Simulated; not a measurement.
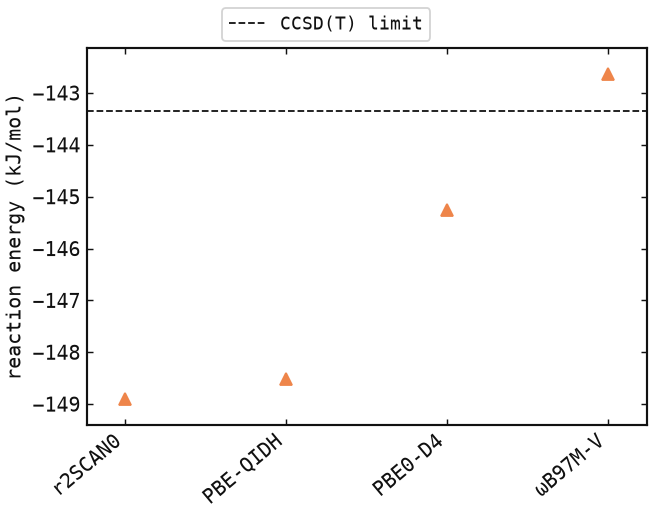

Electronic reaction energy of CdH₂O₂ ([OH][Cd][OH]) + HBr (Br) → CdHOBr ([OH][Cd][Br]) + H₂O (O) (SMILES in brackets) at several levels (functionals in def2-TZVPP unless a basis is named), isolated molecules at PBE0-D4 triple-zeta geometries, minima by their frequencies, no zero-point or thermal terms. The line is frozen-core CCSD(T) at the basis limit (MP2 extrapolated from triple and quadruple zeta, plus CCSD(T) less MP2 in a smaller set). PBE-QIDH holds a correlation term that converges slowly with the basis, so part of the distance to the limit is basis error. No dispersion term is added to r2SCAN0 and PBE-QIDH. Core potentials past Kr. The limit lies 7.7 kJ/mol from CCSD(T)/def2-TZVPP, so the line itself is uncertain by a part of that.

Which level comes closest to the line (CCSD(T) limit), and which misses most?

Closest ωB97M-V (−142.6 kJ/mol), against −143.4 kJ/mol; farthest r2SCAN0 (−148.9 kJ/mol).

Give the values.

```tsv
level	kJ/mol	less CCSD(T) limit
r2SCAN0	−148.9	−5.6
PBE-QIDH	−148.5	−5.2
PBE0-D4	−145.3	−1.9
ωB97M-V	−142.6	0.7
CCSD(T) limit	−143.4	0.0
```

Known limits of this run: no scalar relativity up to krypton; outer-core shells are correlated without core-valence functions, which makes the correlated values less sure.
